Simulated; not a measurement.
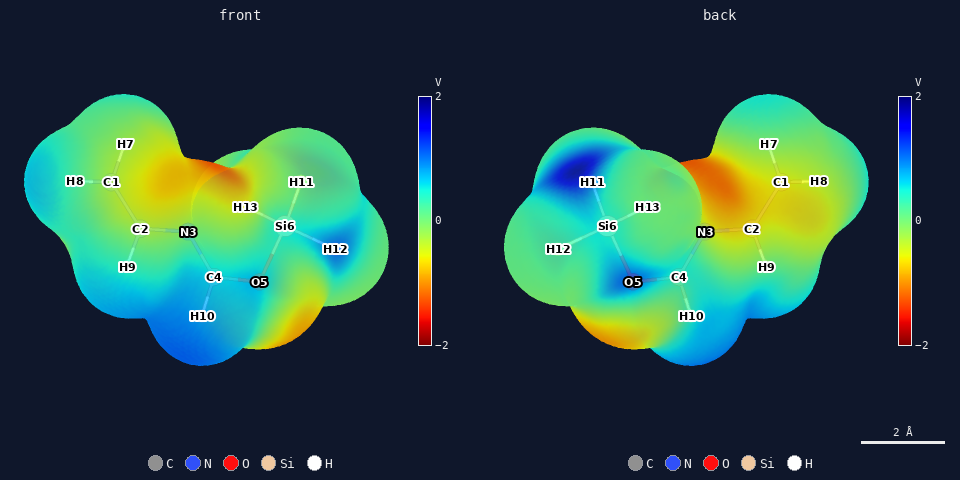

Figure 1: C$_{3}$H$_{7}$NOSi. The molecular electrostatic potential painted on the density surface at 0.002 e/bohr³, seen from the front and from behind; red is negative and blue positive.

All numbers below come from an electronic-structure code, RKS B3LYP/def2-SVP.

The calculation's input:

```
crystal:
  periodic: [false, false, false]
  atoms:
    - { symbol: C, position_ang: [-0.0937, -2.6063, 1.0811] }
    - { symbol: C, position_ang: [-0.6217, -1.705, 0.1635] }
    - { symbol: "N", position_ang: [-0.1607, -0.4288, 0.0585] }
    - { symbol: C, position_ang: [-0.5844, 0.3237, -0.8382] }
    - { symbol: O, position_ang: [-0.3038, 1.586, -1.0918] }
    - { symbol: Si, position_ang: [0.8627, 2.4417, -0.2505] }
    - { symbol: H, position_ang: [0.6738, -2.2638, 1.7569] }
    - { symbol: H, position_ang: [-0.492, -3.5532, 1.136] }
    - { symbol: H, position_ang: [-1.4065, -2.0139, -0.4648] }
    - { symbol: H, position_ang: [-1.4593, 0.0126, -1.5063] }
    - { symbol: H, position_ang: [2.1809, 1.787, -0.406] }
    - { symbol: H, position_ang: [0.9678, 3.806, -0.7943] }
    - { symbol: H, position_ang: [0.4574, 2.5793, 1.1707] }
basis:
  gaussian: { orbitals: def2-SVP }
hamiltonian:
  xc: b3lyp
relax:
  f_tol: 0.02
  max_steps: 50
output:
  orbitals: {}
```

Command:

```sh
dft run input.yaml --threads 2 --pin off --max-ram 3072MiB --backend cpu --events-out ev --progress --plain --runs-dir out
```

The fields are those of the relaxed geometry.

**Describe the electrostatic potential map.**

The most negative region (about −1.2 V) lies over N3, the most positive (about +1.7 V) over Si6. N3 is a likely acceptor of a hydrogen bond.

Timing: the B3LYP/def2-SVP relaxation behind this (13 atoms in its input) took 37 s (wall time) on 2 threads of Arm Neoverse V2. The host was shared with other jobs. The program was a development build.
